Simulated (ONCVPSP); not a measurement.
Pseudopotential generation, with input and output: Sr

Strontium (Sr, Z = 38), core [Kr], reference valence 5s2, valence charge 2. Computed at this level: ONCV potential, PBE, fully relativistic, made with ONCVPSP 4.0.1.

## The input
```
# ATOM AND REFERENCE CONFIGURATION
# atsym  z   nc   nv     iexc    psfile
  Sr 38.00    8    1        4      upf
#
#   n    l    f
    1    0    2.00
    2    0    2.00
    2    1    6.00
    3    0    2.00
    3    1    6.00
    3    2   10.00
    4    0    2.00
    4    1    6.00
    5    0    2.00
#
# PSEUDOPOTENTIAL AND OPTIMIZATION
# lmax
    2
#
#   l,   rc,      ep,       ncon, nbas, qcut
    0    3.90    0.00    4    8    2.00
    1    3.55    0.12    4    8    2.30
    2    3.45    0.34    4    8    3.10
#
# LOCAL POTENTIAL
# lloc, lpopt,  rc(5),   dvloc0
    4    5    3.40    4.00
#
# VANDERBILT-KLEINMAN-BYLANDER PROJECTORs
# l, nproj, debl
    0    2    2.60
    1    2    0.40
    2    2    0.70
#
# MODEL CORE CHARGE
# icmod, fcfact, rcfact
    3    5.00    1.30
#
# LOG DERIVATIVE ANALYSIS
# epsh1, epsh2, depsh
   -2.00    5.00    0.02
#
# OUTPUT GRID
# rlmax, drl
    6.00    0.01
#
# TEST CONFIGURATIONS
# ncnf
    4
# nvcnf
#   n    l    f
    1
    5    0    1.00
#
    1
    5    0    1.50
#
    2
    5    0    1.00
    5    1    1.00
#
    2
    5    0    1.50
    4    2    0.50
#
```

Hardware: 1 CPU thread, shared host.

Launched with:
```bash
oncvpspr.x < Sr.dat > Sr.out
```

## Output (extracts)
```
ONCVPSP  (Optimized Norm-Conservinng Vanderbilt PSeudopotential)
relativistic version 4.0.1

#   n    l    f        energy (Ha)
    1    0    2.00    -5.8545255D+02
    2    0    2.00    -7.9261018D+01
    2    1    6.00    -6.9616006D+01    -7.2129964D+01
    3    0    2.00    -1.2260001D+01
    3    1    6.00    -9.2852508D+00    -9.6706399D+00
    3    2   10.00    -4.6747641D+00    -4.7420155D+00
    4    0    2.00    -1.5024517D+00
    4    1    6.00    -8.2477088D-01    -8.6740353D-01
    5    0    2.00    -1.2957290D-01

Reference configufation results
  iterations    20
  all-electron total energy (Ha)   -3.17979759D+03

Begin loop to  construct optimized pseudo wave functions
and semi-local pseudopoentials for all angular momenta

   Wellstate for l =  0  n =  9 kap= -1
     eigenvalue =   2.4704
     asymptotic potential =   2.9704
     half-point radius =  6.9189

Calculating optimized projector #   1

 for l=   0

    Fraction of norm inside rc  0.438566
    Optimizing pswf for qcut=   2.00 a_B^-1,  ecut=   2.00 Ha
    Residual kinetic energy error=  8.00D-05 Ha

    Energy error per electron        Cutoff
         Ha          eV             Ha
         0.01000     0.27211        0.70
         0.00100     0.02721        1.38
         0.00010     0.00272        1.94
         0.00001     0.00027        8.30

Calculating optimized projector #   2

 for l=   0

    Fraction of norm inside rc  0.181129
    Optimizing pswf for qcut=   2.00 a_B^-1,  ecut=   2.00 Ha
    Residual kinetic energy error=  2.52D-01 Ha

    Energy error per electron        Cutoff
         Ha          eV             Ha
         0.01000     0.27211       12.77
         0.00100     0.02721       15.80
         0.00010     0.00272       19.23
         0.00001     0.00027       27.48

WARNING wellstate: moderately localized bound state found for n= 5 l=  1
WARNING scattering state with energy  0.05000000
WARNING will be used for the first projector

   Wellstate for l =  1  n =  5 kap= -2
     eigenvalue =   0.0500
     asymptotic potential =   0.5500
     half-point radius =  5.8712

   Wellstate for l =  1  n =  6 kap= -2
     eigenvalue =   0.4500
     asymptotic potential =   0.9500
     half-point radius =  7.0972

Calculating optimized projector #   1

 for l=   1

    Fraction of norm inside rc  0.328993
    Optimizing pswf for qcut=   2.31 a_B^-1,  ecut=   2.66 Ha
    Residual kinetic energy error=  2.28D-04 Ha

    Energy error per electron        Cutoff
         Ha          eV             Ha
         0.01000     0.27211        0.67
         0.00100     0.02721        1.60
         0.00010     0.00272        8.23
         0.00001     0.00027       16.07

Calculating optimized projector #   2

 for l=   1

    Fraction of norm inside rc  0.303283
    Optimizing pswf for qcut=   2.31 a_B^-1,  ecut=   2.66 Ha
    Residual kinetic energy error=  9.78D-03 Ha

    Energy error per electron        Cutoff
         Ha          eV             Ha
         0.01000     0.27211        2.20
         0.00100     0.02721       16.29
         0.00010     0.00272       21.52
         0.00001     0.00027       26.48

   Wellstate for l =  1  n =  5 kap=  1
     eigenvalue =   0.1200

   Wellstate for l =  1  n =  6 kap=  1
     eigenvalue =   0.4435

Calculating optimized projector #   1

 for l=   1

    Fraction of norm inside rc  0.341238
    Optimizing pswf for qcut=   2.31 a_B^-1,  ecut=   2.66 Ha
    Residual kinetic energy error=  1.21D-04 Ha

    Energy error per electron        Cutoff
         Ha          eV             Ha
         0.01000     0.27211        0.69
         0.00100     0.02721        1.49
         0.00010     0.00272        2.91
         0.00001     0.00027       15.45

Calculating optimized projector #   2

 for l=   1

    Fraction of norm inside rc  0.307034
    Optimizing pswf for qcut=   2.31 a_B^-1,  ecut=   2.66 Ha
    Residual kinetic energy error=  6.71D-03 Ha

    Energy error per electron        Cutoff
         Ha          eV             Ha
         0.01000     0.27211        1.73
         0.00100     0.02721       14.07
         0.00010     0.00272       21.15
         0.00001     0.00027       25.39

WARNING wellstate: localized bound state found for n= 4 l= 2
WARNING this state with energy -0.04644798
WARNING will be used for the first projector

   Wellstate for l =  2  n =  6 kap= -3
     eigenvalue =   0.6536
     asymptotic potential =   1.1536
     half-point radius =  7.6313

Calculating optimized projector #   1

 for l=   2

    Fraction of norm inside rc  0.569401
    Optimizing pswf for qcut=   3.10 a_B^-1,  ecut=   4.81 Ha
    Residual kinetic energy error=  8.93D-04 Ha

    Energy error per electron        Cutoff
         Ha          eV             Ha
         0.01000     0.27211        3.54
         0.00100     0.02721        5.11
         0.00010     0.00272       16.49
         0.00001     0.00027       20.49

Calculating optimized projector #   2

 for l=   2

    Fraction of norm inside rc  0.199631
    Optimizing pswf for qcut=   3.10 a_B^-1,  ecut=   4.81 Ha
    Residual kinetic energy error=  6.90D-03 Ha

    Energy error per electron        Cutoff
         Ha          eV             Ha
         0.01000     0.27211        4.59
         0.00100     0.02721        8.66
         0.00010     0.00272       22.44
         0.00001     0.00027       26.10

   Wellstate for l =  2  n =  4 kap=  2
     eigenvalue =   0.3400

   Wellstate for l =  2  n =  6 kap=  2
     eigenvalue =   0.6519

Calculating optimized projector #   1

 for l=   2

    Fraction of norm inside rc  0.580093
    Optimizing pswf for qcut=   3.10 a_B^-1,  ecut=   4.81 Ha
    Residual kinetic energy error=  9.43D-04 Ha

    Energy error per electron        Cutoff
         Ha          eV             Ha
         0.01000     0.27211        3.56
         0.00100     0.02721        5.19
         0.00010     0.00272       16.69
         0.00001     0.00027       20.57

Calculating optimized projector #   2

 for l=   2

    Fraction of norm inside rc  0.200389
    Optimizing pswf for qcut=   3.10 a_B^-1,  ecut=   4.81 Ha
    Residual kinetic energy error=  7.10D-03 Ha

    Energy error per electron        Cutoff
         Ha          eV             Ha
         0.01000     0.27211        4.61
         0.00100     0.02721        8.76
         0.00010     0.00272       22.53
         0.00001     0.00027       26.15

Construct Vanderbilt / Kleinmman-Bylander projectors

B matrix Hermiticity error, ll=  0  kap= -1
   1   2   -3.2168D-05

  Orthonormal projector coefficients -3.9623E+00 -1.3747E+00

B matrix Hermiticity error, ll=  1  kap= -2
   1   2    1.2344D-05

  Orthonormal projector coefficients -2.8951E+01 -1.8002E+00

B matrix Hermiticity error, ll=  1  kap=  1
   1   2    1.2395D-05

  Orthonormal projector coefficients -4.3028E+01 -1.6828E+00

B matrix Hermiticity error, ll=  2  kap= -3
   1   2   -1.9368D-05

  Orthonormal projector coefficients -4.2868E+00 -1.6701E+00

B matrix Hermiticity error, ll=  2  kap=  2
   1   2   -1.9634D-05

  Orthonormal projector coefficients -4.2992E+00 -1.6806E+00

 Orthonormal scalar projector coefficients, l =  1
 -3.3622E+01 -1.7738E+00 -8.2549E-03 -4.8412E-04

 Orthonormal spin-orbit projector coefficients, l =  1
  9.5304E+00 -2.2539E-01  2.1763E-02 -2.0394E-02

 Orthonormal scalar projector coefficients, l =  2
 -4.2918E+00 -1.6743E+00 -1.6449E-06 -1.9805E-07

 Orthonormal spin-orbit projector coefficients, l =  2
  6.8498E-03  2.8988E-03 -4.1872E-04 -1.2514E-04

Model core correction analysis
  based on d2Exc/dn_idn_j

d2excae - all-electron derivatives

   -2.720967D-02

d2excps - pseudofunction derivatives with no core correction

   -3.057774D-02

rms 2nd derivative error    3.368073E-03

rmatch, rhocmatch    2.8882    0.0551

Teter function model core charge with specified parameters

d2excps - pseudofunction derivatives with core correction

   -2.660637D-02

rms 2nd derivative error    6.032943E-04

Pseudoatom total energy   -0.619347

Diagnostic tests using Vanderbilt-Kleinman-Bylander pseudopotentials
  relativistic with J = L +/- 1/2 projectors

   l  kap   rcore       rmatch      e in        delta e    norm test   slope test

   0  -1   3.9186077   4.0375851  -0.1295729  -0.0000001   1.0000205   1.0000254
   0  -1   3.9186077   4.0375851   2.4704271   0.0000025   1.0000981   1.0000981

   1  -2   3.5609354   3.6690531   0.0500000   0.0000005   1.0000398   1.0000398
   1   1   3.5609354   3.6690531   0.0435476   0.0000006   1.0000395   1.0000395
   1  -2   3.5609354   3.6690531   0.4500000   0.0000010   1.0000498   1.0000498
   1   1   3.5609354   3.6690531   0.4427957   0.0000010   1.0000491   1.0000491

   2  -3   3.4560036   3.5609354  -0.0464480  -0.0000001   1.0000203   1.0000249
   2   2   3.4560036   3.5609354  -0.0481459   0.0000003   1.0000219   1.0000126
   2  -3   3.4560036   3.5609354   0.6535520   0.0000035   1.0000427   1.0000427
   2   2   3.4560036   3.5609354   0.6520307   0.0000037   1.0000424   1.0000424

Diagnostic tests using Vanderbilt-Kleinman-Bylander pseudopotentials
  relativistic with scalar and spin-orbit non-local projectors

   l  kap   rcore       rmatch      e in        delta e    norm test   slope test

   0  -1   3.9186077   4.0375851  -0.1295729  -0.0000001   1.0000205   1.0000254
   0  -1   3.9186077   4.0375851   2.4704271   0.0000025   1.0000981   1.0000981

   1  -2   3.5609354   3.6690531   0.0500000   0.0014774   0.9997254   0.9997254
   1   1   3.5609354   3.6690531   0.0435476   0.0014911   0.9997348   0.9997348
   1  -2   3.5609354   3.6690531   0.4500000   0.0016374   1.0000642   1.0000642
   1   1   3.5609354   3.6690531   0.4427957   0.0016355   1.0000903   1.0000903

   2  -3   3.4560036   3.5609354  -0.0464480   0.0000000   1.0000207   1.0000289
   2   2   3.4560036   3.5609354  -0.0481459   0.0000005   1.0000223   1.0000164
   2  -3   3.4560036   3.5609354   0.6535520   0.0000037   1.0000424   1.0000424
   2   2   3.4560036   3.5609354   0.6520307   0.0000039   1.0000421   1.0000421

Ghost test for J = L + 1/2

 Testing for bound ghosts
   n   l    E NL Schr. Eq   E Basis Diag.   E Cutoff

   1   0       -0.129573       -0.129199     16.99

       1                      -19.895459     23.68  WARNING - GHOST(-)
   2   1       -0.046502       -0.039095     23.68

   3   2       -0.046448       -0.044833     28.80

 Testing for highly-localized positive-energy ghosts
       l    <radius>/rc     E Basis Diag.   E Cutoff

       0        0.613732        2.873097     16.99  WARNING - GHOST(+)

Ghost test for J = L - 1/2

 Testing for bound ghosts
   n   l    E NL Schr. Eq   E Basis Diag.   E Cutoff

   1   0       -0.129573       -0.129199     16.99

       1                      -33.126685     23.68  WARNING - GHOST(-)
   2   1       -0.048776       -0.041961     23.68

   3   2       -0.048146       -0.046636     28.80

 Testing for highly-localized positive-energy ghosts
       l    <radius>/rc     E Basis Diag.   E Cutoff

       0        0.613732        2.873097     16.99  WARNING - GHOST(+)

       1        0.996694        8.255197     23.68  WARNING - GHOST(+)

Test configuration 0

   n   l kap    f        eae           eps        diff
   1   0  -1  2.0000 -585.45255364
   2   0  -1  2.0000  -79.26101801
   2   1  -2  4.0000  -69.61600641
   2   1   1  2.0000  -72.12996421
   3   0  -1  2.0000  -12.26000101
   3   1  -2  4.0000   -9.28525075
   3   1   1  2.0000   -9.67063986
   3   2  -3  6.0000   -4.67476412
   3   2   2  4.0000   -4.74201551
   4   0  -1  2.0000   -1.50245171
   4   1  -2  4.0000   -0.82477088
   4   1   1  2.0000   -0.86740353
   5   0  -1  2.0000   -0.12957290   -0.12957304   -1.41E-07

    Total energies and differences
      AE_ref= -3.17979759E+03  AE_tst= -3.17979759E+03  dif=  0.00E+00
      PS_ref= -6.19347346E-01  PS_tst= -6.19347346E-01  dif= -4.66E-15
      PSP excitation error=  4.66E-15

Test configuration 1

   n   l kap    f        eae           eps        diff
   1   0  -1  2.0000 -585.68900558
   2   0  -1  2.0000  -79.49697255
   2   1  -2  4.0000  -69.85198558
   2   1   1  2.0000  -72.36595213
   3   0  -1  2.0000  -12.49549687
   3   1  -2  4.0000   -9.52071030
   3   1   1  2.0000   -9.90612167
   3   2  -3  6.0000   -4.91017957
   3   2   2  4.0000   -4.97743912
   4   0  -1  2.0000   -1.73509531
   4   1  -2  4.0000   -1.05587573
   4   1   1  2.0000   -1.09876671
   5   0  -1  1.0000   -0.30675463   -0.30737817   -6.24E-04

    Total energies and differences
      AE_ref= -3.17979759E+03  AE_tst= -3.17958132E+03  dif=  2.16E-01
      PS_ref= -6.19347346E-01  PS_tst= -4.02837065E-01  dif=  2.17E-01
      PSP excitation error= -2.38E-04

Test configuration 2

   n   l kap    f        eae           eps        diff
   1   0  -1  2.0000 -585.56444241
   2   0  -1  2.0000  -79.37271295
   2   1  -2  4.0000  -69.72771105
   2   1   1  2.0000  -72.24167227
   3   0  -1  2.0000  -12.37151749
   3   1  -2  4.0000   -9.39675311
   3   1   1  2.0000   -9.78215088
   3   2  -3  6.0000   -4.78624911
   3   2   2  4.0000   -4.85350368
   4   0  -1  2.0000   -1.61286880
   4   1  -2  4.0000   -0.93460476
   4   1   1  2.0000   -0.97733665
   5   0  -1  1.5000   -0.21534004   -0.21552741   -1.87E-04

    Total energies and differences
      AE_ref= -3.17979759E+03  AE_tst= -3.17971163E+03  dif=  8.60E-02
      PS_ref= -6.19347346E-01  PS_tst= -5.33358166E-01  dif=  8.60E-02
      PSP excitation error= -3.01E-05

Test configuration 3

   n   l kap    f        eae           eps        diff
   1   0  -1  2.0000 -585.50226093
   2   0  -1  2.0000  -79.31068158
   2   1  -2  4.0000  -69.66562477
   2   1   1  2.0000  -72.17957854
   3   0  -1  2.0000  -12.30965026
   3   1  -2  4.0000   -9.33487315
   3   1   1  2.0000   -9.72027200
   3   2  -3  6.0000   -4.72436399
   3   2   2  4.0000   -4.79161859
   4   0  -1  2.0000   -1.55104648
   4   1  -2  4.0000   -0.87228710
   4   1   1  2.0000   -0.91510042
   5   0  -1  1.0000   -0.15359883   -0.15406100   -4.62E-04
   5   1  -2  0.6667   -0.06626671   -0.06623545    3.13E-05
   5   1   1  0.3333   -0.06878335   -0.06877928    4.08E-06

    Total energies and differences
      AE_ref= -3.17979759E+03  AE_tst= -3.17971315E+03  dif=  8.44E-02
      PS_ref= -6.19347346E-01  PS_tst= -5.34657725E-01  dif=  8.47E-02
      PSP excitation error= -2.41E-04

Test configuration 4

   n   l kap    f        eae           eps        diff
   1   0  -1  2.0000 -585.43280107
   2   0  -1  2.0000  -79.23875274
   2   1  -2  4.0000  -69.59392716
   2   1   1  2.0000  -72.10792916
   3   0  -1  2.0000  -12.23798405
   3   1  -2  4.0000   -9.26320679
   3   1   1  2.0000   -9.64860039
   3   2  -3  6.0000   -4.65251455
   3   2   2  4.0000   -4.71976735
   4   0  -1  2.0000   -1.48077022
   4   1  -2  4.0000   -0.80501834
   4   1   1  2.0000   -0.84735893
   5   0  -1  1.5000   -0.12381497   -0.12350153    3.13E-04
   4   2  -3  0.3000   -0.03751836   -0.03889759   -1.38E-03
   4   2   2  0.2000   -0.03902201   -0.04047789   -1.46E-03

    Total energies and differences
      AE_ref= -3.17979759E+03  AE_tst= -3.17975548E+03  dif=  4.21E-02
      PS_ref= -6.19347346E-01  PS_tst= -5.77713238E-01  dif=  4.16E-02
      PSP excitation error=  4.80E-04
```

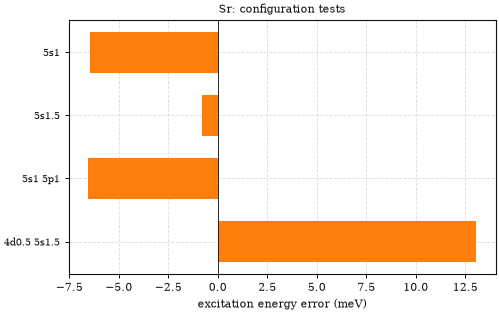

Figure 1. Errors, all-electron minus pseudo, of the energies of valence configurations relative to the unpolarised reference 5s2.

- Worst configuration: 4d0.5 5s1.5 (neutral): the error is +13 meV on an all-electron energy of +1.15 eV relative to the reference, or 1.1 %.
- Configurations within 10 meV and within 50 meV: 3 and 4 of 4. The potential isn't sound: its ghost test gives GHOST(-) flagged for p3/2 at -541.4 eV, p1/2 at -901.4 eV; GHOST(+) flagged for s at 78.2 eV, p1/2 at 224.6 eV.

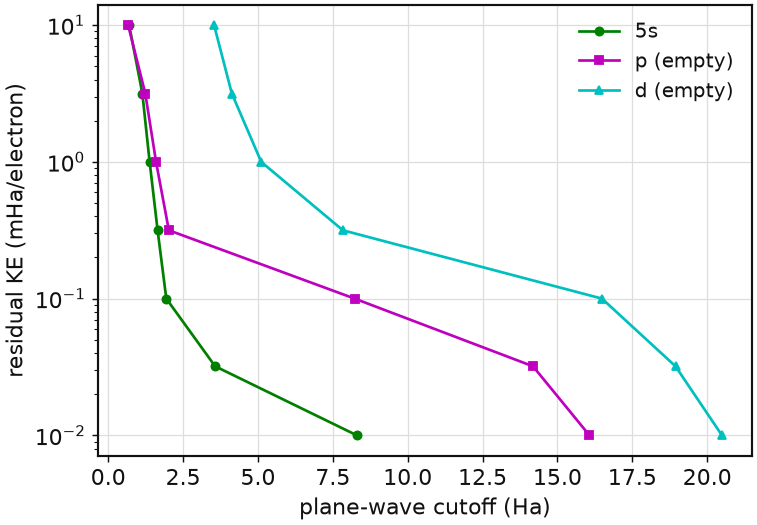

Figure 2. Residual kinetic energy of the pseudo-waves (the first of each channel, and further valence shells) beyond the plane-wave cutoff, as the generator prints it.

- Hardest wave at 1 mHa per electron: d (empty), with rc = 3.45 bohr and qcut = 3.1 1/bohr. The optimisation minimises, but can't always remove, the kinetic energy above qcut²/2 = 4.8 Ha, and a larger rc would as a rule soften the wave at some cost in transferability.
- Cutoffs for 1 mHa per electron: d (empty): 5.1 Ha; p (empty): 1.6 Ha; 5s: 1.4 Ha.
- Cutoffs for the occupied states: 1.4 Ha for 1 mHa and 1.9 Ha for 0.1 mHa per electron. The first is set by 5s.

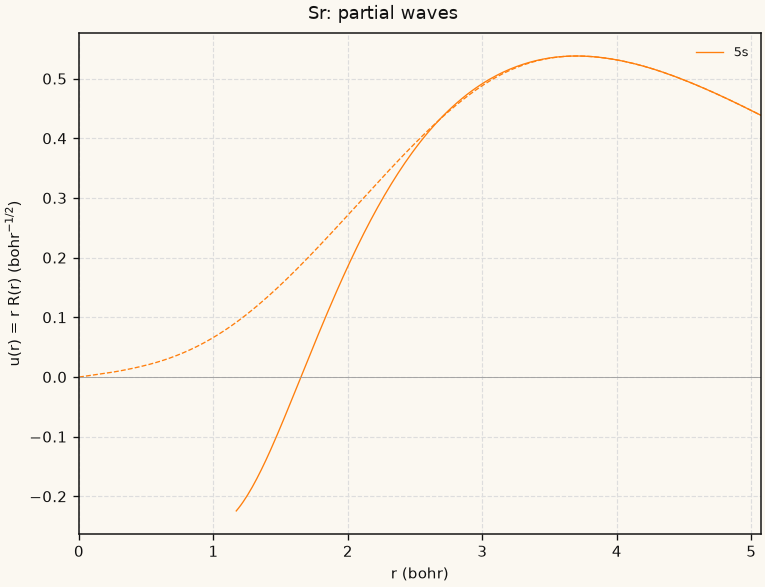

Figure 3. Partial waves u(r) = r R(r), all-electron (solid) and pseudo (dashed). The innermost oscillations of some all-electron curves aren't drawn. Reference configuration 5s2.

- Matching radii: 5s at 3.90 bohr. The curves merge smoothly, so the plot gives these only roughly.
- Nodes of the pseudo-waves: 5s has no node.

## Summary

- outcome: generated, with a ghost state
- cutoffs needed: 1.4 Ha and 1.9 Ha (the cutoffs at which the residual kinetic energy of the hardest occupied pseudo-wave falls to 1 and 0.1 mHa per electron); the channels without a valence shell are harder: d needs 5 Ha for 1 mHa
- ghost test: GHOST(-) flagged for p3/2 at -541.4 eV, p1/2 at -901.4 eV; GHOST(+) flagged for s at 78.2 eV, p1/2 at 224.6 eV
- largest excitation error: +13 meV (all-electron minus pseudo) for 4d0.5 5s1.5, out of 4 test configurations
- rms error of d²Exc/dni dnj: 3.37 mHa without and 0.60 mHa with the model core
- range over which the phases arctan(r R′/R) at the test radius agree within 0.05 rad (a looser test near the poles than one of phase shifts): s: between about -1.5 and 0.3 Ha; p3/2: between about -0.6 and 1.2 Ha; p1/2: between about -0.7 and 1.2 Ha; d5/2: up to about 2.1 Ha; d3/2: up to about 2.1 Ha; f7/2: not judged, local potential alone; f5/2: not judged, local potential alone
- wall time: 7.9 s

## Notes

The potential has a bound ghost state, so it can't be used as it stands. Warnings of the program, in the generation or the tests: wellstate: localized bound state found for n= 4 l= 2; wellstate: moderately localized bound state found for n= 5 l= 1.
